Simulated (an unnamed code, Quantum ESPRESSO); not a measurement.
## MgAu in the L11 ordering: electron–phonon coupling with Quantum ESPRESSO

What λ does ph.x give for MgAu in the L11 ordering, and how does it hang on the broadening? The first relaxation steps of the session are not shown, so no cell shown is the starting entry, unless a step says so.

Calculated with the unnamed code and Quantum ESPRESSO 7.5; DFT PBE, scalar-relativistic, plane waves, PAW, in the first sound run; inputs show where later runs differ.

The structure was built from a prototype and need not be the compound's stable phase.

### 1. The cell after earlier relaxation steps

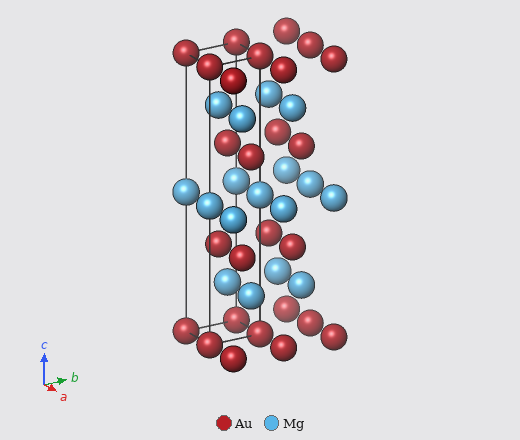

The starting structure, seen slightly off an axis (gold red, magnesium blue). 2×2×1 cells are drawn. This picture shows the conventional cell, with its axes. Some periodic images of atoms are drawn too.

### 2. Tight relaxation

Residual forces and stress shift phonon frequencies, so the cell is relaxed again, with tight thresholds and the mesh and smearing of this input. Earlier relaxation steps are not shown.

The input, input.yaml:

```yaml
crystal:
  lattice:
    - [3.9464115776, 1.60892099, 1.60892099]
    - [1.60892099, 3.9464115776, 1.60892099]
    - [1.60892099, 1.60892099, 3.9464115776]
  atoms:
    - { symbol: Au, position: [0.0, 0.0, 0.0] }
    - { symbol: Mg, position: [0.5, 0.5, 0.5] }
kpoints:
  mp_grid: { grid: [12, 12, 12] }
hamiltonian:
  xc: pbe
scf:
  occupations: { method: methfessel_paxton, width: 0.2 }
output:
  forces: true
  stress: true
  eigenvalues: true
relax:
  adjacent_minimum: "off"
  f_tol: 0.001
  max_steps: 60
  cell: { stress_tol: 0.01 }
```

Command:

```bash
$ dft run input.yaml --threads 4 --pin off --max-ram 8192MiB --backend cpu --events-out ev --progress --plain --runs-dir out
```

Numbers of over 12 decimals in the logs are rounded to 6 here.

Output:

```text
[the first part of the log is left out]
  E_hartree    = 1469.760579
  E_xc         = -257.473311
  E_vxc        = -313.188887  (∫ρ·V_xc dr)
  E_paw        = -9998.679724  (= ΣΔE_a)
  E_vpaw       = -389.597165  (= ΣTr[D̂ρ^β])
  E_aug_tail   = 0.001386  (compensation charges beyond the density's cutoff)
  E_ewald      = -3389.817638
  E_smearing   = 0.000150  (= −TS)
  E_closure    = -0.000000  (closes the sum)
  Σ components = -15073.895216   (vs F -15073.895216, Δ=0.00e0)
--- Forces (eV/Å), atoms counted from 1 ---
  atom   1  Au    -0.00000000     0.00000000    -0.00000000
  atom   2  Mg    -0.00000000    -0.00000000     0.00000000
  max |Σ_I F_I| component: 9.68e-29 eV/Å
--- Stress (GPa, compression-positive) ---
        0.000577       0.000089       0.000089
        0.000089       0.000577       0.000089
        0.000089       0.000089       0.000577
  P = ⅓ Tr σ = 0.0006 GPa (0.006 kbar)
--- Band table (eV; the first three rows and the last of 189) ---
  k-point 0: bands = ["-93.4363", "-63.6565", "-44.9652", "-44.8049", "-44.8049", "-30.4091", "-30.4091", "-30.3994", "3.9622", "6.9478", "7.9063", "7.9063", "8.3276", "8.3276", "13.1327", "16.3366", "23.1535", "23.1535", "24.0887"]
  k-point 1: bands = ["-93.4363", "-63.6564", "-44.9650", "-44.8070", "-44.8055", "-30.4103", "-30.4094", "-30.3993", "4.1129", "7.0106", "7.8604", "7.9773", "8.2240", "8.3108", "13.2781", "16.4825", "21.6772", "22.7457", "23.4800"]
  k-point 2: bands = ["-93.4361", "-63.6562", "-44.9644", "-44.8125", "-44.8069", "-30.4134", "-30.4102", "-30.3991", "4.5512", "7.1655", "7.7652", "7.9827", "8.1527", "8.2913", "13.6270", "16.9332", "19.3070", "22.1039", "22.6243"]
  k-point 188: bands = ["-93.4363", "-63.6565", "-44.9653", "-44.8049", "-44.8049", "-30.4093", "-30.4093", "-30.4006", "5.5188", "7.2270", "7.8963", "7.8963", "7.9307", "8.4187", "8.4187", "21.8927", "22.1677", "22.1677", "25.0224"]
--- Relaxed structure (4 steps of the walk, 4 accepted, 1 SCFs on fresh bases) ---
  F+E_penalty+E_count = -15073.89521644 eV   max|allowed force component| = 5.259e-29 eV/Å   (the final SCF, on the basis selected at the relaxed cell)
  cell:  # Å, volume = 39.1266 Å³
    - [3.947286, 1.611223, 1.611223]
    - [1.611223, 3.947286, 1.611223]
    - [1.611223, 1.611223, 3.947286]
  atoms:
    - { symbol: Au, position: [0, 0, 0] }
    - { symbol: Mg, position: [0.500000, 0.500000, 0.500000] }
```

Wall time 7.8 s (4 threads of Arm Neoverse V2, shared host); peak memory 0.43 GiB.

Step by step:

```csv
step,energy less that of the first step (eV),largest force component (eV/Å),pressure (GPa),volume (Å³)
1,0.0000,0.0000,0.00,39.14
2,0.0000,0.0000,0.00,39.14
3,0.0000,0.0000,-0.01,39.13
4,0.0000,0.0000,0.00,39.13
5,0.0000,0.0000,0.00,39.13
```

The log counts 1 steps on a newly chosen plane-wave basis, not all of them marked here; energy and pressure can jump at such steps.

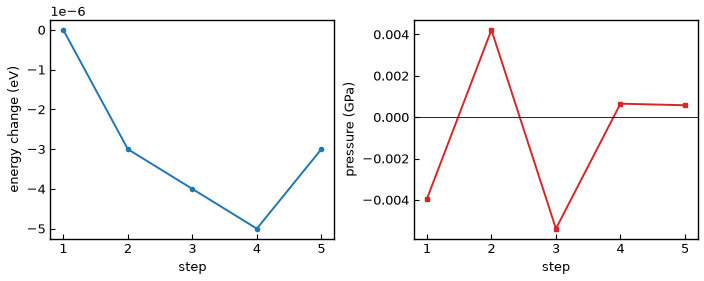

Energy and pressure along the relaxation.

```csv
"conventional cell, symmetrised",before,after,change
a (Å),3.306,3.304,-0.1 %
b (Å),3.306,3.304,-0.1 %
c (Å),12.409,12.418,+0.1 %
volume (Å³/atom),19.57,19.56,-0.0 %
```

The relaxed structure:

```
Au Mg
1.0
     3.94729    1.61122    1.61122
     1.61122    3.94729    1.61122
     1.61122    1.61122    3.94729
Au Mg
1 1
Direct
  0.00000 0.00000 0.00000
  0.50000 0.50000 0.50000
```

Numbers from this step:

| Item | Value |
| --- | --- |
| pressure | 5.77e-4 GPa |
| volume per atom | 19.56 Å³ |
| metallic on mesh | yes |
| gap on the k-mesh | 0 eV |

The largest force is now zero by symmetry and the largest stress component 5.8e-4 GPa.

### 3. Ground state with pw.x

ph.x needs a tightly converged ground state on the same k mesh; the cell is that of the step before.

This step: DFT PBE, scalar-relativistic, plane waves, GBRV ultrasoft pseudopotentials (Quantum ESPRESSO 7.5).

The input, pw.in:

```
&CONTROL
  calculation = 'scf'
  prefix      = 'x'
  outdir      = './tmp'
  pseudo_dir  = './pseudo'
  tprnfor     = .true.
  tstress     = .true.
/
&SYSTEM
  ibrav       = 0
  nat         = 2
  ntyp        = 2
  ecutwfc     = 52.0
  ecutrho     = 416.0
  occupations = 'smearing'
  smearing    = 'gaussian'
  degauss     = 0.01469973
  nbnd        = 20
/
&ELECTRONS
  conv_thr    = 1.0d-11
  mixing_beta = 0.5
/
ATOMIC_SPECIES
 Au    196.9666  Au.upf
 Mg     24.3050  Mg.upf
CELL_PARAMETERS angstrom
     3.947285655    1.611222533    1.611222533
     1.611222533    3.947285655    1.611222533
     1.611222533    1.611222533    3.947285655
ATOMIC_POSITIONS crystal
 Au     0.000000000   0.000000000   0.000000000
 Mg     0.500000000   0.500000000   0.500000000
K_POINTS automatic
 8 8 8 0 0 0
```

Command:

```bash
$ OMP_NUM_THREADS=1 mpirun -n 4 pw.x -nk 4 -in pw.in > pw.x.log
```

Output:

```text
Program PWSCF v.7.5

     This program is part of the open-source Quantum ESPRESSO suite
     for quantum simulation of materials; please cite
         "P. Giannozzi et al., J. Phys.:Condens. Matter 21 395502 (2009);
         "P. Giannozzi et al., J. Phys.:Condens. Matter 29 465901 (2017);
         "P. Giannozzi et al., J. Chem. Phys. 152 154105 (2020);
     in publications or presentations arising from this work. More details at

     Message from routine setup:
     using ibrav=0 with symmetry is DISCOURAGED, use correct ibrav instead

     G-vector sticks info
     --------------------
     sticks:   dense  smooth     PW     G-vecs:    dense   smooth      PW
     Sum        1649     831    273                37725    13373    2469

     Using Slab Decomposition

     bravais-lattice index     =            0
     lattice parameter (alat)  =       8.6129  a.u.
     unit-cell volume          =     264.0393 (a.u.)^3
     number of atoms/cell      =            2
     number of atomic types    =            2
     number of electrons       =        21.00
     number of Kohn-Sham states=           20
     kinetic-energy cutoff     =      52.0000  Ry
     charge density cutoff     =     416.0000  Ry
     scf convergence threshold =      1.0E-11
     mixing beta               =       0.5000
     number of iterations used =            8  plain     mixing
     Exchange-correlation=  SLA  PW   PBX  PBC
                           (   1   4   3   4   0   0   0)

     celldm(1)=   8.612911  celldm(2)=   0.000000  celldm(3)=   0.000000
     celldm(4)=   0.000000  celldm(5)=   0.000000  celldm(6)=   0.000000

     crystal axes: (cart. coord. in units of alat)
               a(1) = (   0.866059   0.353512   0.353512 )
               a(2) = (   0.353512   0.866059   0.353512 )
               a(3) = (   0.353512   0.353512   0.866059 )

     reciprocal axes: (cart. coord. in units 2 pi/alat)
               b(1) = (  1.512592 -0.438449 -0.438449 )
               b(2) = ( -0.438449  1.512592 -0.438449 )
               b(3) = ( -0.438449 -0.438449  1.512592 )

     PseudoPot. # 1 for Au read from file:
     ./pseudo/Au.upf
     Pseudo is Ultrasoft + core correction, Zval = 11.0
     Using radial grid of  985 points,  7 beta functions with:
                l(1) =   0
                l(2) =   0
                l(3) =   1
                l(4) =   1
                l(5) =   2
                l(6) =   2
                l(7) =   3
     Q(r) pseudized with  6 coefficients,  rinner =    1.900   1.900   1.900
                                                       1.900   1.900   1.900
                                                       1.900

     PseudoPot. # 2 for Mg read from file:
     ./pseudo/Mg.upf
     Pseudo is Ultrasoft, Zval = 10.0
     Using radial grid of  821 points,  7 beta functions with:
                l(1) =   0
                l(2) =   0
                l(3) =   0
                l(4) =   1
                l(5) =   1
                l(6) =   2
                l(7) =   2
     Q(r) pseudized with  8 coefficients,  rinner =    1.200   1.200   1.200
                                                       1.200   1.200

     atomic species   valence    mass     pseudopotential
     Au               11.00   196.96660     Au( 1.00)
     Mg               10.00    24.30500     Mg( 1.00)

     12 Sym. Ops., with inversion, found

   Cartesian axes

     site n.     atom                  positions (alat units)
         1        Au     tau(   1) = (   0.0000000   0.0000000   0.0000000  )
         2        Mg     tau(   2) = (   0.7865417   0.7865417   0.7865417  )

     number of k points=    65  Gaussian smearing, width (Ry)=  0.0147
                       cart. coord. in units 2pi/alat
        k(    1) = (   0.0000000   0.0000000   0.0000000), wk =   0.0039062
        k(    2) = (  -0.0548061  -0.0548061   0.1890740), wk =   0.0234375
        k(    3) = (  -0.1096123  -0.1096123   0.3781481), wk =   0.0234375
        k(    4) = (  -0.1644184  -0.1644184   0.5672221), wk =   0.0234375
        k(    5) = (   0.2192246   0.2192246  -0.7562962), wk =   0.0117188
        k(    6) = (  -0.1096123   0.1342679   0.1342679), wk =   0.0234375
        k(    7) = (  -0.1644184   0.0794618   0.3233420), wk =   0.0468750
        k(    8) = (  -0.2192246   0.0246556   0.5124160), wk =   0.0468750
        k(    9) = (   0.1644184   0.4082986  -0.8111023), wk =   0.0468750
        k(   10) = (   0.1096123   0.3534925  -0.6220283), wk =   0.0468750
        k(   11) = (   0.0548061   0.2986863  -0.4329542), wk =   0.0468750
        k(   12) = (   0.0000000   0.2438802  -0.2438802), wk =   0.0234375
        k(   13) = (  -0.2192246   0.2685358   0.2685358), wk =   0.0234375
        k(   14) = (  -0.2740307   0.2137297   0.4576099), wk =   0.0468750
        k(   15) = (   0.1096123   0.5973726  -0.8659085), wk =   0.0468750
        k(   16) = (   0.0548061   0.5425665  -0.6768344), wk =   0.0468750
[...]
k(   58) = (   0.7069849  -0.7562962  -0.2685358), wk =   0.0234375
        k(   59) = (   0.7069849  -0.5124160  -0.5124160), wk =   0.0234375
        k(   60) = (   0.2383853   0.2383853   0.2383853), wk =   0.0078125
        k(   61) = (   0.6220283   0.6220283  -1.0851330), wk =   0.0234375
        k(   62) = (   0.5672221   0.5672221  -0.8960590), wk =   0.0234375
        k(   63) = (   1.0056712  -0.7014901  -0.7014901), wk =   0.0234375
        k(   64) = (   0.9508651  -0.7562962  -0.5124160), wk =   0.0234375
        k(   65) = (  -0.3178471  -0.3178471  -0.3178471), wk =   0.0039062

     Dense  grid:    37725 G-vectors     FFT dimensions: (  60,  60,  60)

     Smooth grid:    13373 G-vectors     FFT dimensions: (  40,  40,  40)

     Check: negative core charge=   -0.000001

     Initial potential from superposition of free atoms

     starting charge      20.6996, renormalised to      21.0000
     Starting wfcs are   14 randomized atomic wfcs +    6 random wfcs

     Self-consistent Calculation

     iteration #  1     ecut=    52.00 Ry     beta= 0.50
     Davidson diagonalization with overlap
     ethr =  1.00E-02,  avg # of iterations =  6.1

     total energy              =    -240.26383574 Ry
     estimated scf accuracy    <       0.30033029 Ry

     iteration #  2     ecut=    52.00 Ry     beta= 0.50
     Davidson diagonalization with overlap
     ethr =  1.43E-03,  avg # of iterations =  2.0

     total energy              =    -240.34780540 Ry
     estimated scf accuracy    <       0.11498608 Ry

[...]
6.8683   7.6979   8.7908  13.0953  15.5289  17.6673  17.9815  19.5813
    20.0557  21.2080  24.1874  29.8956

          k =-0.1096 0.1343 0.1343 (  1661 PWs)   bands (ev):

   -66.0045 -32.7763 -32.7744 -32.7659   2.0288   4.7365   5.4779   5.7246
     5.7500   5.9583  10.6604  14.8236  18.8758  19.4023  20.2359  21.2628
    23.7974  23.8936  24.7673  25.6973

          k =-0.1644 0.0795 0.3233 (  1665 PWs)   bands (ev):

   -66.0042 -32.7802 -32.7758 -32.7655   2.7096   4.9461   5.2950   5.5069
     5.8308   6.1082  10.7933  15.8657  16.1770  17.7104  19.0256  21.5403
    22.3781  23.4491  25.6872  27.5731

          k =-0.2192 0.0247 0.5124 (  1665 PWs)   bands (ev):

   -66.0038 -32.7855 -32.7779 -32.7650   3.7828   4.8928   5.3534   5.4760
     5.6947   6.7221  11.2094  12.8773  16.8755  16.9937  17.8341  19.2453
    22.3820  24.3900  24.9121  26.4963

          k = 0.1644 0.4083-0.8111 (  1672 PWs)   bands (ev):

[...]
21.8966  22.3831  25.4752  28.3733

          k = 0.1096 0.3535-0.6220 (  1676 PWs)   bands (ev):

[...]
21.8373  23.7236  25.5614  28.7251

          k = 0.0548 0.2987-0.4330 (  1668 PWs)   bands (ev):

[...]
22.2269  25.3805  25.6108  27.3515

          k = 0.0000 0.2439-0.2439 (  1661 PWs)   bands (ev):

[...]
22.3237  23.7431  25.3064  28.0346

          k =-0.2192 0.2685 0.2685 (  1680 PWs)   bands (ev):

[...]
24.2334  24.2382  26.2986  28.0143

          k =-0.2740 0.2137 0.4576 (  1670 PWs)   bands (ev):

[...]
22.1806  25.1135  26.1554  28.0539

          k = 0.1096 0.5974-0.8659 (  1677 PWs)   bands (ev):

[...]
22.5051  24.8203  25.4365  28.4580

          k = 0.0548 0.5426-0.6768 (  1683 PWs)   bands (ev):

[...]
23.4757  25.0503  27.1208  27.9526

          k = 0.0000 0.4878-0.4878 (  1679 PWs)   bands (ev):

[...]
k =-0.3288 0.4028 0.4028 (  1665 PWs)   bands (ev):

[...]
k = 0.0548 0.7864-0.9207 (  1677 PWs)   bands (ev):

[...]
k =-0.0000 0.7316-0.7316 (  1689 PWs)   bands (ev):

[...]
k = 0.4384-0.5371-0.5371 (  1670 PWs)   bands (ev):

[...]
k = 0.0795 0.0795 0.0795 (  1659 PWs)   bands (ev):

[...]
k = 0.0247 0.0247 0.2685 (  1663 PWs)   bands (ev):

[...]
k =-0.0302-0.0302 0.4576 (  1664 PWs)   bands (ev):

[...]
k = 0.3535 0.3535-0.8659 (  1668 PWs)   bands (ev):

[...]
k = 0.2987 0.2987-0.6768 (  1683 PWs)   bands (ev):

[...]
k = 0.2439 0.2439-0.4878 (  1673 PWs)   bands (ev):

[...]
k = 0.1891 0.1891-0.2987 (  1659 PWs)   bands (ev):

[...]
k =-0.0302 0.2137 0.2137 (  1668 PWs)   bands (ev):

[...]
k =-0.0850 0.1589 0.4028 (  1663 PWs)   bands (ev):

[...]
k = 0.2987 0.5426-0.9207 (  1665 PWs)   bands (ev):

[...]
k = 0.2439 0.4878-0.7316 (  1671 PWs)   bands (ev):

[...]
k = 0.1891 0.4330-0.5426 (  1673 PWs)   bands (ev):

[...]
k =-0.1398 0.3480 0.3480 (  1676 PWs)   bands (ev):

[...]
k = 0.6275-0.5919-0.5919 (  1676 PWs)   bands (ev):

[...]
k = 0.5727-0.6467-0.4028 (  1673 PWs)   bands (ev):

[...]
k = 0.5179-0.7015-0.2137 (  1679 PWs)   bands (ev):

[...]
k = 0.4631-0.7563-0.0247 (  1680 PWs)   bands (ev):

[...]
k = 0.5179-0.4576-0.4576 (  1680 PWs)   bands (ev):

[...]
k = 0.4631-0.5124-0.2685 (  1677 PWs)   bands (ev):

[...]
k = 0.4083-0.3233-0.3233 (  1671 PWs)   bands (ev):

[...]
k = 0.1589 0.1589 0.1589 (  1665 PWs)   bands (ev):

[...]
k = 0.1041 0.1041 0.3480 (  1668 PWs)   bands (ev):

[...]
k = 0.4878 0.4878-0.9755 (  1668 PWs)   bands (ev):

[...]
k = 0.4330 0.4330-0.7864 (  1673 PWs)   bands (ev):

[...]
k = 0.3781 0.3781-0.5974 (  1673 PWs)   bands (ev):

[...]
k = 0.0493 0.2932 0.2932 (  1678 PWs)   bands (ev):

[...]
k = 0.4330 0.6768-1.0303 (  1675 PWs)   bands (ev):

[...]
k = 0.3781 0.6220-0.8413 (  1673 PWs)   bands (ev):

[...]
k = 0.3233 0.5672-0.6522 (  1676 PWs)   bands (ev):

[...]
k = 0.8166-0.6467-0.6467 (  1677 PWs)   bands (ev):

[...]
k = 0.7618-0.7015-0.4576 (  1681 PWs)   bands (ev):

[...]
k = 0.7070-0.7563-0.2685 (  1680 PWs)   bands (ev):

[...]
23.1752  24.1760  25.1338  27.2812

          k = 0.7070-0.5124-0.5124 (  1678 PWs)   bands (ev):

[...]
23.2520  24.3226  25.3193  26.6468

          k = 0.2384 0.2384 0.2384 (  1668 PWs)   bands (ev):

[...]
22.4697  24.4909  24.6848  24.6848

          k = 0.6220 0.6220-1.0851 (  1670 PWs)   bands (ev):

[...]
23.3048  24.0146  24.1613  25.5549

          k = 0.5672 0.5672-0.8961 (  1664 PWs)   bands (ev):

   -66.0041 -32.7821 -32.7760 -32.7657   4.3115   4.5535   5.4772   5.6853
     5.8675   6.1980   7.3864  14.0458  17.7551  19.2787  20.6455  23.2891
    23.2963  23.8873  25.1366  25.9864

          k = 1.0057-0.7015-0.7015 (  1677 PWs)   bands (ev):

   -66.0045 -32.7763 -32.7745 -32.7666   3.5041   4.7467   5.4782   5.6378
     5.7116   6.0401   6.4562  17.5783  18.8046  19.6886  22.3059  22.3531
    23.9342  24.4469  24.6894  25.3379

          k = 0.9509-0.7563-0.5124 (  1682 PWs)   bands (ev):

   -66.0042 -32.7801 -32.7759 -32.7660   4.1965   4.6001   5.3453   5.6095
     5.8817   6.1523   7.0209  15.4683  16.7292  20.8639  20.8766  22.8600
    23.5169  23.9722  25.0771  25.9458

          k =-0.3178-0.3178-0.3178 (  1662 PWs)   bands (ev):

   -66.0047 -32.7739 -32.7739 -32.7670   3.2103   4.8898   5.5626   5.5626
     5.5726   6.0635   6.0635  19.5860  19.8389  19.8389  22.7146  22.7146
    23.4292  23.4776  24.4001  24.4001

     the Fermi energy is     9.7864 ev

!    total energy              =    -240.36817041 Ry
     estimated scf accuracy    <          6.5E-12 Ry
     smearing contrib. (-TS)   =      -0.00114971 Ry
     internal energy E=F+TS    =    -240.36702070 Ry

     The total energy is F=E-TS. E is the sum of the following terms:
     one-electron contribution =     -95.32266191 Ry
     hartree contribution      =      58.47777743 Ry
     xc contribution           =     -79.12031096 Ry
     ewald contribution        =    -124.40182526 Ry

     convergence has been achieved in  10 iterations

     Forces acting on atoms (cartesian axes, Ry/au):

     atom    1 type  1   force =    -0.00000000    0.00000000   -0.00000000
     atom    2 type  2   force =    -0.00000000    0.00000000    0.00000000

     Total force =     0.000000     Total SCF correction =     0.000000

     Computing stress (Cartesian axis) and pressure

          total   stress  (Ry/bohr**3)                   (kbar)     P=       -1.37
  -0.00000931  -0.00002237  -0.00002237           -1.37       -3.29       -3.29
  -0.00002237  -0.00000931  -0.00002237           -3.29       -1.37       -3.29
  -0.00002237  -0.00002237  -0.00000931           -3.29       -3.29       -1.37

     Writing all to output data dir ./tmp/x.save/ :
     XML data file, charge density, pseudopotentials, collected wavefunctions

   JOB DONE.
```

Hardware: 4 MPI ranks.

Numbers from this step:

```yaml
pressure: -0.137 GPa
```

With these potentials, mesh and smearing the cell is at -0.14 GPa.

(Part 1 of 3 ends here.)

[Logs are printed without paths, hosts, clocks, repeated set-up lines and the standing remarks that a program may print on its own settings, such as how far it seeks lower states.]

[Hosts, paths, dates, database ids (printed as entryN), source tags and the programs' standing remarks are cut or masked in the printed files.]
